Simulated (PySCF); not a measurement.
Run report: CH₈F₂Si₃, NMR shielding calculation

CH₈F₂Si₃, SMILES C[Si@](F)([SiH3])[SiH2]F, computed with GIAO LC-wPBE/pcSseg-1 NMR shielding, non-relativistic, IEF-PCM methanol (PySCF 2.14.0).

The geometry comes from this level: GFN1-xTB. Figures and captions count atoms from 1; the log counts them from 0 in places.

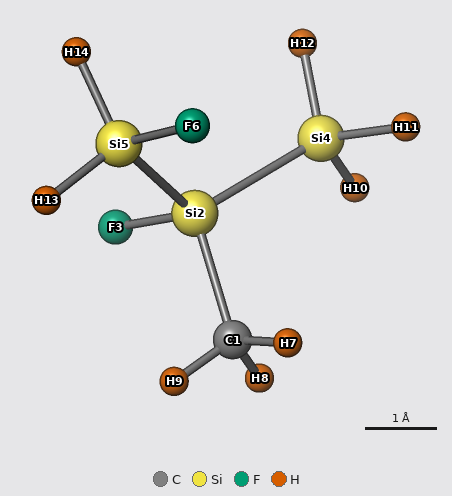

Figure 1. The structure as given in the input (ball-and-stick view, seen at a tilt; atoms are numbered from 1 in the order of the input). Bond lengths as drawn: C–H 1.09 to 1.10 Å, C–Si 1.93 Å, F–Si 1.60 to 1.61 Å, H–Si 1.46 to 1.47 Å and Si–Si 2.35 to 2.36 Å.

**The input**
```
{"job": {"xc": "LC-wPBE", "basis": "pcSseg-1", "solvent": "methanol", "grid": 3, "kind": "nmr", "pop": false}, "charge": 0, "multiplicity": 1}
C     -1.814090    -0.053611    -0.570083
Si    -0.178697    -0.107246     0.460761
F     -0.667926    -0.406901     1.965720
Si     0.746511     2.055770     0.504219
Si     1.115199    -1.974063    -0.195251
F      1.668429    -1.764162    -1.678705
H     -1.656383     0.155684    -1.633060
H     -2.508289     0.714004    -0.207925
H     -2.362500    -1.001909    -0.524852
H     -0.160755     3.076780     1.037193
H      1.143277     2.597519    -0.797682
H      1.955680     2.214591     1.316501
H      0.398278    -3.244814    -0.276008
H      2.320587    -2.262115     0.577008
```

The first line tells a small driver script what to run in PySCF; the rest is the geometry in Å.

Machine: 1 CPU thread, shared host.

Launched with:
```bash
OMP_NUM_THREADS=1 python <driver script> task.json out
```

**Output**
```
coarse grid: 13096 points
cycle   1  E = -1110.5549420662  dE =  1.093e-01  |g| = 7.963e-01  |ddm| = 3.193e+00
cycle   2  E = -1110.5695775089  dE = -1.464e-02  |g| = 8.827e-01  |ddm| = 1.073e+00
cycle   3  E = -1110.6740733854  dE = -1.045e-01  |g| = 4.936e-02  |ddm| = 5.128e-01
cycle   4  E = -1110.6749106936  dE = -8.373e-04  |g| = 2.156e-02  |ddm| = 8.923e-02
cycle   5  E = -1110.6750423072  dE = -1.316e-04  |g| = 6.685e-03  |ddm| = 3.426e-02
cycle   6  E = -1110.6750536789  dE = -1.137e-05  |g| = 2.292e-03  |ddm| = 1.022e-02
cycle   7  E = -1110.6750550344  dE = -1.356e-06  |g| = 8.251e-04  |ddm| = 4.285e-03
final grid: 178648 points
cycle   8  E = -1110.7444288611  dE = -4.246e-05  |g| = 9.840e-03  |ddm| = 2.295e-02
cycle   9  E = -1110.7444300397  dE = -1.179e-06  |g| = 9.270e-03  |ddm| = 9.925e-03
cycle  10  E = -1110.7444403790  dE = -1.034e-05  |g| = 9.670e-04  |ddm| = 4.694e-03
cycle  11  E = -1110.7444405162  dE = -1.371e-07  |g| = 1.602e-04  |ddm| = 8.226e-04
cycle  12  E = -1110.7444405269  dE = -1.070e-08  |g| = 7.384e-05  |ddm| = 4.636e-04
cycle  13  E = -1110.7444405285  dE = -1.695e-09  |g| = 1.611e-05  |ddm| = 1.311e-04
cycle  14  E = -1110.7444405495  dE = -2.092e-08  |g| = 1.035e-05  |ddm| = 6.775e-05
cycle  15  E = -1110.7444405495  dE = -1.569e-11  |g| = 1.007e-06  |ddm| = 1.545e-05
```

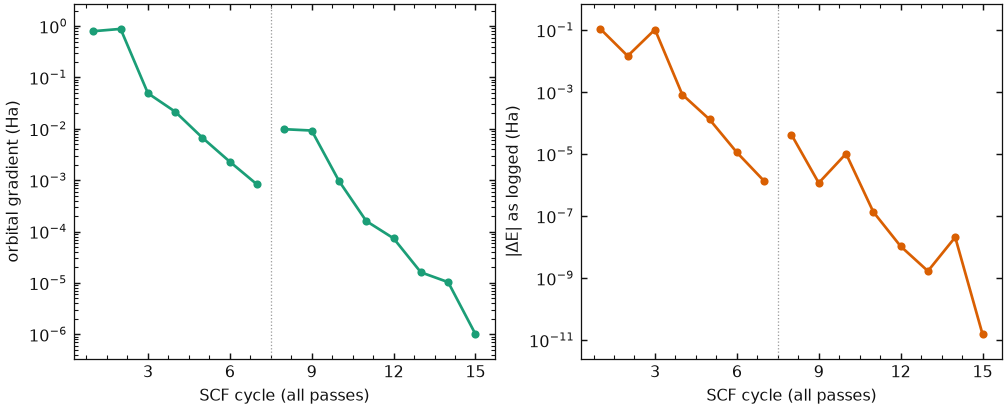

Figure 2. Convergence of the self-consistent field: orbital gradient and size of the energy change against the SCF cycle. The dotted line marks the change from a coarse to the final integration grid. The first 7 cycles use a coarse grid, the final grid takes over at cycle 8, and the field converges after 15 cycles in all.

```
converged SCF energy = -1110.7444405495

GIAO shielding tensors (ppm)
atom      isotropic    diamagn.    paramagn.     s11        s22        s33       span
  0 C      185.656     255.303     -69.647    167.846    193.794    195.327     27.481
  1 Si     317.537     878.158    -560.621    249.548    289.953    413.109    163.561
  2 F      414.377     469.885     -55.508    358.665    421.865    462.603    103.938
  3 Si     469.495     879.796    -410.301    453.433    462.052    493.001     39.568
  4 Si     351.207     876.832    -525.625    294.189    313.620    445.812    151.623
  5 F      437.089     469.666     -32.577    387.583    460.232    463.452     75.869
  6 H       31.213      31.451      -0.238     27.641     27.870     38.129     10.488
  7 H       30.445      30.337       0.108     26.046     28.335     36.954     10.908
  8 H       30.424      30.256       0.168     25.998     27.765     37.508     11.510
  9 H       28.269      29.086      -0.817     24.885     26.272     33.650      8.765
 10 H       28.506      29.394      -0.889     25.310     26.365     33.843      8.533
 11 H       28.376      29.009      -0.633     24.990     25.978     34.160      9.170
 12 H       26.270      28.340      -2.070     23.524     25.032     30.253      6.729
 13 H       26.328      28.267      -1.939     23.467     25.060     30.458      6.990
```

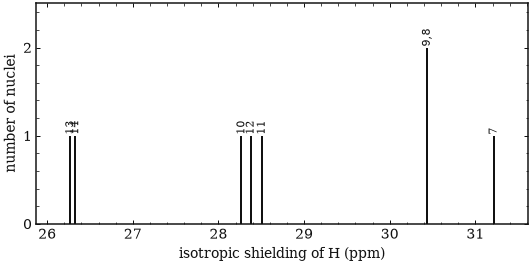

Figure 3. Isotropic shieldings of the hydrogen nuclei in this fixed geometry, labelled by atom number; shielding grows to the right, so chemical shift grows to the left. The least shielded is H13 (26.3 ppm), the most shielded H7 (31.2 ppm).

**Key numbers**

```tsv
quantity	value
outcome	converged
total energy	−1110.744441 hartree
HOMO	−10.56 eV
LUMO	0.97 eV
dipole moment	1.04 D
isotropic shielding, C	185.7 ppm
isotropic shielding, Si	317.5 to 469.5 ppm
isotropic shielding, F	414.4 to 437.1 ppm
isotropic shielding, H	26.3 to 31.2 ppm
wall time	19 s
peak memory	0.94 GiB
```

Hardware used: one thread of AMD EPYC 9R45. The machine was shared with other jobs.
